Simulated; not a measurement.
C2H8FGeN (SMILES C[C](N)(F)[GeH3])

```xyz
13

C    -1.1966   -0.7117    0.6813
C     0.0921   -0.2719    0.0072
N     1.2084   -0.4828    0.8524
F     0.1955   -1.0426   -1.1973
Ge    0.0706    1.6282   -0.6249
H    -1.1247   -1.7801    0.9512
H    -1.3803   -0.1315    1.5973
H    -2.0541   -0.5955    0.0034
H     1.2471   -1.4416    1.2041
H     2.0921   -0.2727    0.3916
H    -0.9791    1.7881   -1.7418
H     1.4729    1.9547   -1.1816
H    -0.2573    2.5903    0.5358
```

The calculation used RKS B3LYP/def2-SVP.

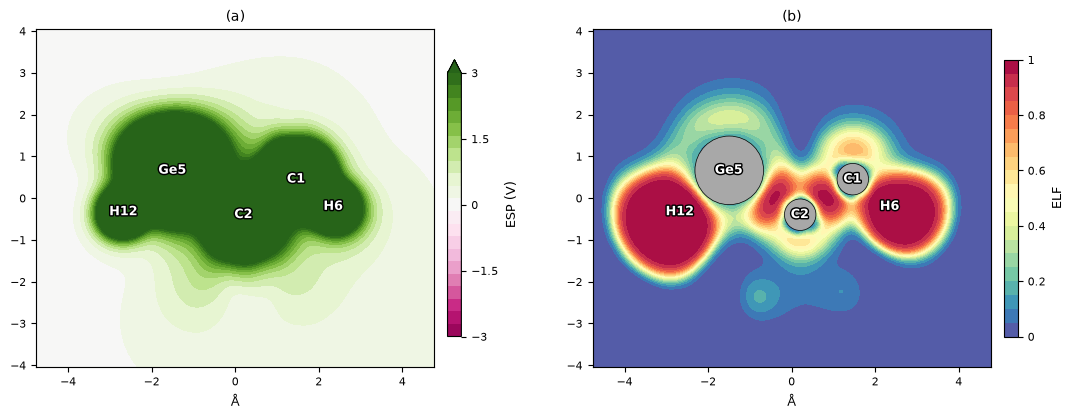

Figure 1. (a) electrostatic potential; (b) ELF on the plane of atoms C1, C2 and Ge5. Grey discs cover the atomic cores in the ELF map.

What do the fields say about this system?

Answer. Atoms in the plane: C, Ge and H.
C–C (1.52 Å): the ELF peaks at about 0.95 between the atoms, as expected for a covalent bond.
C–Ge (2.00 Å): the ELF peaks at about 0.95 in the valence shell of C, 0.7 Å from its nucleus, and is about 0.75 at the midpoint.
C–H (1.10 Å): the ELF climbs to about 1 towards the hydrogen, as it does in any bond to H; a covalent bond by its length.
Ge–H (1.54 Å): the ELF climbs to about 1 towards the hydrogen.
The potential has no marked negative region in this plane.

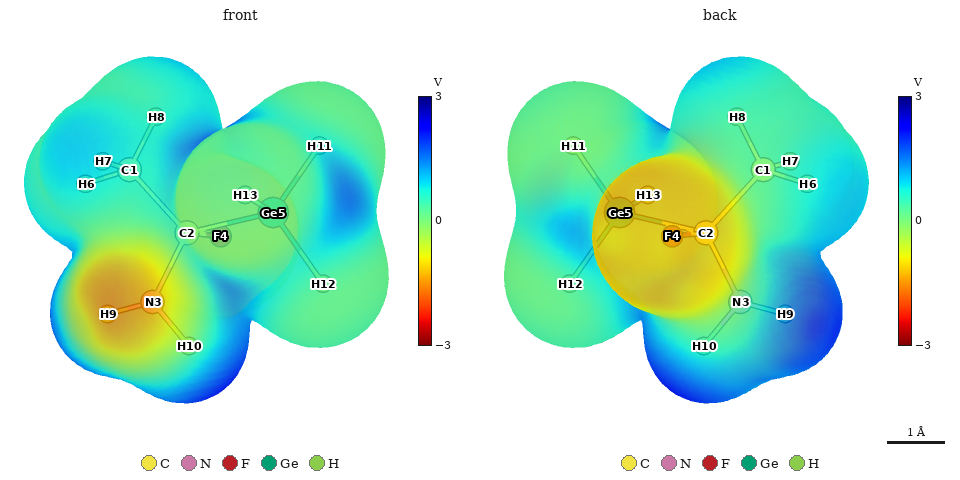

Figure 2. The molecular electrostatic potential painted on the density surface at 0.004 e/bohr³, seen from the front and from behind; red is negative and blue positive.

Which sites attract a positive test charge, and which a negative one?

Answer. A positive charge is drawn to the negative regions and a negative charge to the positive ones. The most negative region (about −1.5 V) lies over N3, the most positive (about +2.1 V) over H9 and H10. N3 is a likely acceptor of a hydrogen bond.

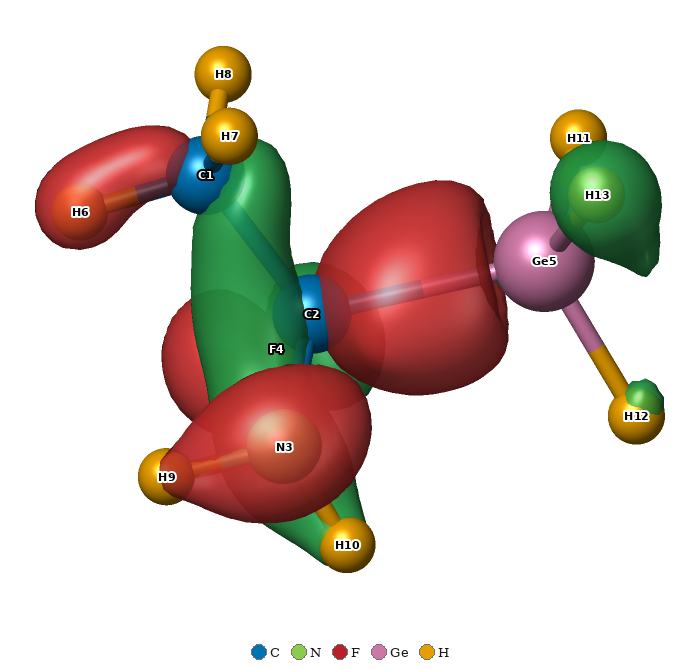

Figure 3. The HOMO−1 at ±0.15 Å⁻³ᐟ² (green and red are the two phases), seen at a tilt.

Where does this orbital lie, and at what energy?

Answer. Its weight (Hirshfeld) is mainly on F4 (about 25 %), C2 (about 20 %), Ge5 (about 20 %), N3 (about 15 %) and C1 (about 5 %). Its energy is −7.91 eV.

The B3LYP/def2-SVP relaxation behind this (13 atoms in its input) took 64 s of wall time on 2 threads of Arm Neoverse V2, with a peak memory of 0.35 GiB. Launch command: `dft run input.yaml --threads 2 --pin off --max-ram 3072MiB --backend cpu --events-out ev --progress --plain --runs-dir out`. The host was shared with other jobs. The program was a development build.
